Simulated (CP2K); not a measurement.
**A workflow on CH8BNOSi (SMILES B[Si](C)(N)O)**

Wanted: a structure relaxation (GFN2-xTB), then vibrational wavenumbers of CH8BNOSi. 

The results are computed with CP2K 2026.2.

1 further run of the same task is left out (set aside as unsound or not needed).

## Step 1: Starting point

CH8BNOSi: 13 atoms, total charge 0, spin state singlet. As SMILES, `B[Si](C)(N)O`. The shape comes from a force field and isn't a relaxed structure. This is one conformer, not always the lowest. The run starts from this shape.

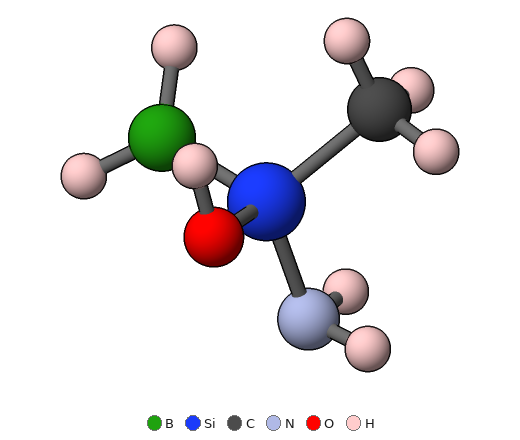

Viewed from a chosen angle; boron green, silicon blue, carbon dark grey, nitrogen light blue, oxygen red, hydrogen pink.

## Step 2: A structure relaxation at GFN2-xTB (run 1)

molecule.inp reads:

```
&GLOBAL
 PROJECT molecule
 RUN_TYPE GEO_OPT
 PRINT_LEVEL LOW
&END GLOBAL

&FORCE_EVAL
 METHOD Quickstep
 &DFT
  CHARGE 0
  MULTIPLICITY 1
  &QS
   METHOD XTB
   EPS_DEFAULT 1.0E-10
   &XTB
    GFN_TYPE TBLITE
    &TBLITE
     METHOD GFN2
    &END TBLITE
    CHECK_ATOMIC_CHARGES F
   &END XTB
  &END QS
  &POISSON
   PERIODIC NONE
   POISSON_SOLVER ANALYTIC
  &END POISSON
  &SCF
   SCF_GUESS ATOMIC
   EPS_SCF 1.0E-07
   MAX_SCF 150
   ADDED_MOS 4
   &DIAGONALIZATION
    ALGORITHM STANDARD
   &END DIAGONALIZATION
   &MIXING
    METHOD DIRECT_P_MIXING
    ALPHA 0.4
   &END MIXING
   &SMEAR ON
    METHOD FERMI_DIRAC
    ELECTRONIC_TEMPERATURE [K] 300
   &END SMEAR
  &END SCF
  &PRINT
   &MOMENTS
    PERIODIC F
    REFERENCE COM
    MAX_MOMENT 1
   &END MOMENTS
   &MULLIKEN OFF
   &END MULLIKEN
   &HIRSHFELD OFF
   &END HIRSHFELD
  &END PRINT
 &END DFT
 &SUBSYS
  &CELL
   ABC [angstrom] 19.6 19.8 20.7
   PERIODIC NONE
  &END CELL
  &COORD
   B     -0.387500     1.016800     1.551000
   Si     0.379500    -0.007800     0.138900
   C     -0.772400    -0.041600    -1.366800
   N      0.712600    -1.661300     0.734300
   O      1.897700     0.674300    -0.312600
   H      0.119500     1.223200     2.569600
   H     -1.462700     1.565900     1.362000
   H     -1.675700    -0.475100    -1.078300
   H     -0.897400     1.007700    -1.679500
   H     -0.267300    -0.650100    -2.129200
   H      1.037700    -2.217000    -0.032200
   H     -0.287300    -2.067600     0.941600
   H      1.623700     1.597800    -0.684100
  &END COORD
  &TOPOLOGY
   &CENTER_COORDINATES
   &END CENTER_COORDINATES
  &END TOPOLOGY
 &END SUBSYS
&END FORCE_EVAL

&MOTION
 &GEO_OPT
  OPTIMIZER BFGS
  MAX_ITER 100
  MAX_FORCE 1.0E-04
  RMS_FORCE 6.7E-05
 &END GEO_OPT
 &PRINT
  &TRAJECTORY
   &EACH
    GEO_OPT 1
   &END EACH
  &END TRAJECTORY
  &FORCES ON
   &EACH
    GEO_OPT 1
   &END EACH
  &END FORCES
  &RESTART OFF
  &END RESTART
  &RESTART_HISTORY OFF
  &END RESTART_HISTORY
 &END PRINT
&END MOTION
```

On the command line:

```bash
$ OMP_NUM_THREADS=1 cp2k.psmp -i molecule.inp > molecule.out 2>&1
```

The program printed:

```text
CP2K| version string:                                       CP2K version 2026.2
[...]
 GLOBAL| Method name                                                        CP2K
[...]
 GLOBAL| Run type                                                        GEO_OPT
[...]
                             - Atoms:                                         13
[...]
                             - Spherical basis functions:                     33
[...]
 Number of electrons:                                                         30
[...]
  *** SCF run converged in    22 steps ***
[...]
 ENERGY| Total FORCE_EVAL ( QS ) energy [hartree]            -16.161490079243549
[...]
 OPT| Step number                                                              0
[...]
 OPT| Total energy [hartree]                                      -16.1614900792
[...]
 OPT| Step number                                                             90
[...]
 OPT| Total energy [hartree]                                      -16.1916036608
[...]
 OPT| Step number                                                             91
[...]
 OPT| Total energy [hartree]                                      -16.1916039077
[...]
 ***                    GEOMETRY OPTIMIZATION COMPLETED                      ***
[...]
  *** SCF run converged in     3 steps ***
[...]
  Fermi energy:                                                -0.30826825596232
[...]
 TB_DIPOLE| Moment [Debye]         -0.22142064       0.38166747       0.11312463
 TB_DIPOLE| Derivative [a.u.]       0.00000000       0.00000000       0.00000000
 ENERGY| Total FORCE_EVAL ( QS ) energy [hartree]            -16.191603907675322
[...]
```

It took 5.7 s on 1 thread of Arm Neoverse N1, shared host; peak memory 0.14 GiB.

The path in brief:

| step | energy from the first frame kept (eV) | largest force (eV/Å) |
| --- | --- | --- |
| 1 | 0.0000 | 1.4028 |
| 5 | -0.2518 | 0.4400 |
| 9 | -0.2819 | 0.1047 |
| 13 | -0.2854 | 0.1084 |
| 17 | -0.2874 | 0.0607 |
| 21 | -0.2889 | 0.0792 |
| 25 | -0.2903 | 0.3051 |
| 29 | -0.2930 | 0.0489 |
| 33 | -0.2944 | 0.0390 |
| 37 | -0.2603 | 0.9945 |
| 41 | -0.2992 | 0.0266 |
| 45 | -0.3025 | 0.0481 |
| 49 | -0.2627 | 1.0825 |
| 53 | -0.3101 | 0.1101 |
| 57 | -0.3156 | 0.1250 |
| 61 | -0.3098 | 0.7677 |
| 65 | -0.3276 | 0.1754 |
| 69 | -0.3427 | 0.0894 |
| 73 | -0.3443 | 0.3251 |
| 77 | -0.3495 | 0.0483 |
| 81 | -0.3503 | 0.0141 |
| 85 | -0.3504 | 0.0163 |
| 89 | -0.3505 | 0.0063 |
| 92 | -0.3505 | 0.0041 |

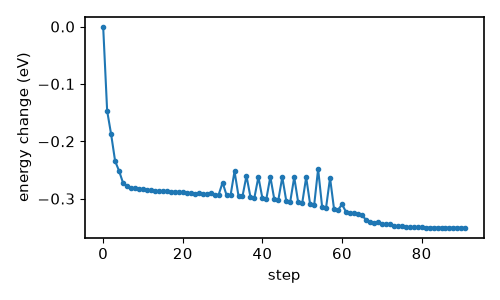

Energy along the run.

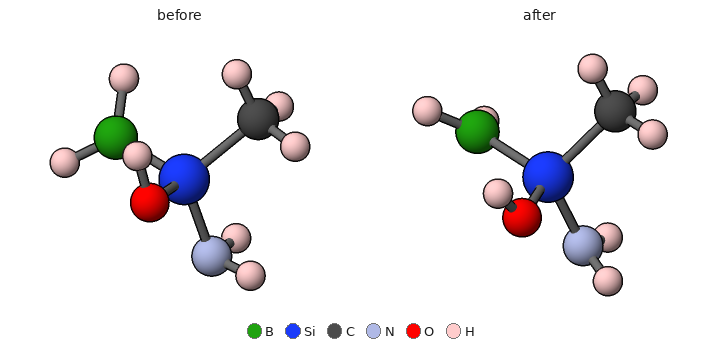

Before and after, at one scale.

After the run. Bond lengths: B1–Si2 1.957 Å, Si2–C3 1.932 Å, Si2–N4 1.733 Å, Si2–O5 1.650 Å, B1–H6 1.170 Å, B1–H7 1.169 Å, C3–H8 1.086 Å, C3–H9 1.087 Å, C3–H10 1.087 Å, N4–H11 1.007 Å, N4–H12 1.006 Å, O5–H13 0.952 Å. Some angles: B1–Si2–C3 109.8°, B1–Si2–N4 111.9°, B1–Si2–O5 116.2°, C3–Si2–N4 113.1°, C3–Si2–O5 107.1°, N4–Si2–O5 98.3°, Si2–B1–H6 121.9°, Si2–B1–H7 121.8°, Si2–C3–H8 111.4°, Si2–C3–H9 112.2°.

## Step 3: The harmonic vibrations at GFN2-xTB (run 2)

molecule.xyz reads:

```xyz
13

B      9.197458    11.280054    11.718986
Si     9.981670    10.172129    10.308907
C      8.988521    10.399412     8.667540
N     10.124538     8.513925    10.793350
O     11.568872    10.456597     9.957685
H      9.581304    12.363053    11.940932
H      8.279771    10.920442    12.346682
H      7.973775    10.023658     8.763540
H      8.915444    11.443750     8.373452
H      9.458920     9.863315     7.847230
H     10.772123     7.931176    10.287668
H      9.289890     7.997199    11.012135
H     11.845134    11.325245     9.683872
```

job.py reads:

```python
import numpy as np
from ase.io import read
from ase.calculators.cp2k import CP2K
from ase.vibrations import Vibrations
from ase.thermochemistry import IdealGasThermo

atoms = read("molecule.xyz")
atoms.set_cell([19.9, 20.4, 20.5])
atoms.center()
template = """
&FORCE_EVAL
 METHOD QUICKSTEP
 &DFT
  CHARGE 0
  MULTIPLICITY 1
  &QS
   METHOD XTB
   EPS_DEFAULT 1.0E-10
   &XTB
    GFN_TYPE TBLITE
    &TBLITE
     METHOD GFN2
    &END TBLITE
    CHECK_ATOMIC_CHARGES F
   &END XTB
  &END QS
  &POISSON
   PERIODIC NONE
   POISSON_SOLVER ANALYTIC
  &END POISSON
  &SCF
   SCF_GUESS ATOMIC
   EPS_SCF 1.0E-08
   MAX_SCF 150
   ADDED_MOS 4
   &DIAGONALIZATION
    ALGORITHM STANDARD
   &END DIAGONALIZATION
   &MIXING
    METHOD DIRECT_P_MIXING
    ALPHA 0.4
   &END MIXING
   &SMEAR ON
    METHOD FERMI_DIRAC
    ELECTRONIC_TEMPERATURE [K] 300
   &END SMEAR
  &END SCF
  &PRINT
   &MOMENTS
    PERIODIC F
    REFERENCE COM
    MAX_MOMENT 1
   &END MOMENTS
   &MULLIKEN OFF
   &END MULLIKEN
   &HIRSHFELD OFF
   &END HIRSHFELD
  &END PRINT
 &END DFT
 &SUBSYS
 &END SUBSYS
&END FORCE_EVAL
"""
calc = CP2K(command="cp2k.psmp -s", label="calc", inp=template, basis_set=None, basis_set_file=None, potential_file=None, pseudo_potential=None, xc=None, cutoff=None, max_scf=None, charge=None, uks=False,
            force_eval_method=None, print_level="LOW", poisson_solver=None, stress_tensor=False)
atoms.calc = calc
energy = atoms.get_potential_energy()
print(f"energy {energy:.6f} eV")
vib = Vibrations(atoms, delta=0.01)
vib.run()
vib.summary()
modes = vib.get_energies()[-33:]
thermo = IdealGasThermo(vib_energies=modes, potentialenergy=energy, atoms=atoms, geometry="nonlinear", symmetrynumber=1, spin=0, ignore_imag_modes=True)
thermo.get_gibbs_energy(temperature=200, pressure=101325.0)
```

On the command line:

```bash
$ OMP_NUM_THREADS=1 python job.py
```

The program printed:

```text
energy -440.595949 eV
---------------------
  #    meV     cm^-1
---------------------
  0    0.9i      7.3i
  1    0.7i      5.4i
  2    0.5i      3.7i
  3    0.0       0.1
  4    0.0       0.1
  5    0.0       0.2
  6   13.2     106.4
  7   15.3     123.1
  8   15.8     127.2
  9   18.0     145.1
 10   22.9     184.5
 11   25.0     201.9
 12   27.1     218.4
 13   31.6     254.8
 14   33.3     268.6
 15   62.0     499.8
 16   76.7     618.4
 17   80.9     652.2
 18   84.0     677.7
 19   91.0     734.1
 20   95.1     766.7
 21   96.9     781.4
 22   97.7     788.0
 23   99.6     803.6
 24  109.3     881.5
 25  112.6     908.5
 26  149.2    1203.5
 27  169.9    1370.6
 28  185.9    1499.7
 29  186.7    1505.9
 30  187.5    1512.6
 31  328.5    2649.8
 32  332.5    2682.1
 33  374.8    3023.0
 34  375.6    3029.4
 35  376.8    3039.4
 36  431.2    3477.8
 37  436.8    3523.0
 38  459.2    3703.7
---------------------
Zero-point energy: 2.601 eV
Enthalpy components at T = 200.00 K:
===============================
Enthalpy components at T = 200.00 K:
===============================
E_pot               -440.596 eV
E_ZPE                  2.601 eV
Cv_trans (0->T)        0.026 eV
Cv_rot (0->T)          0.026 eV
Cv_vib (0->T)          0.083 eV
-------------------------------
U                   -437.859 eV
===============================
(C_v -> C_p)           0.017 eV
-------------------------------
H                   -437.842 eV
===============================

Entropy components at T = 200.00 K and P = 101325.0 Pa:
=================================================
{"":15s}{"S":13s}     {"T*S:13s}
S_trans (1 bar)    0.0016224 eV/K        0.324 eV
S_rot              0.0010975 eV/K        0.220 eV
S_elec             0.0000000 eV/K        0.000 eV
S_vib              0.0007035 eV/K        0.141 eV
S (1 bar -> P)    -0.0000011 eV/K       -0.000 eV
-------------------------------------------------
S                  0.0034222 eV/K        0.684 eV
=================================================

Free energy components at T = 200.00 K and P = 101325.0 Pa:
=======================
    H       -437.842 eV
 -T*S         -0.684 eV
-----------------------
    G       -438.527 eV
=======================
```

calc.out, cut to the lines that bear on the results:

```text
CP2K| version string:                                       CP2K version 2026.2
[...]
 GLOBAL| Method name                                                        CP2K
[...]
 GLOBAL| Run type                                                   ENERGY_FORCE
[...]
 *** WARNING in qs_kind_types.F:2330 :: Information provided in the input ***
 *** file regarding BASIS for KIND <B> will be ignored!                   ***
 *** WARNING in qs_kind_types.F:2330 :: Information provided in the input ***
 *** file regarding BASIS for KIND <Si> will be ignored!                  ***
 *** WARNING in qs_kind_types.F:2330 :: Information provided in the input ***
 *** file regarding BASIS for KIND <C> will be ignored!                   ***
 *** WARNING in qs_kind_types.F:2330 :: Information provided in the input ***
 *** file regarding BASIS for KIND <N> will be ignored!                   ***
[...]
 TB_DIPOLE| Moment [Debye]         -0.23008903       0.38913726       0.12427479
 TB_DIPOLE| Derivative [a.u.]       0.00000000       0.00000000       0.00000000
 ENERGY| Total FORCE_EVAL ( QS ) energy [hartree]            -16.191565866628480
[...]
 Number of electrons:                                                         30
[...]
  *** SCF run converged in    15 steps ***
[...]
```

Run time: 7.2 s. Hardware: 1 thread of Arm Neoverse N1, shared host; peak memory 0.14 GiB.

## Step 4: Summary of results

| quantity | value |
| --- | --- |
| run 1, GFN2-xTB: total energy at the end | -16.19160 Eh |
| run 1, GFN2-xTB: dipole moment (from atomic charges alone) | 0.46 D |
| run 2, GFN2-xTB: lowest harmonic wavenumber | 106 cm⁻¹ |
| run 2, GFN2-xTB: highest harmonic wavenumber | 3704 cm⁻¹ |
| run 2, GFN2-xTB: zero-point energy | 251.0 kJ/mol |
| run 2, GFN2-xTB: ideal-gas entropy at 200 K (symmetry number 1 as used) | 78.9 cal/(mol K) |

The dipole (run 1, GFN2-xTB) comes from point charges on the atoms alone, without atomic dipoles, so it is partial. The optimisation (run 1, GFN2-xTB) took 91 steps and changed the energy by -0.819 eV. All 33 modes (run 2, GFN2-xTB) are real, so the shape is a minimum at this level.
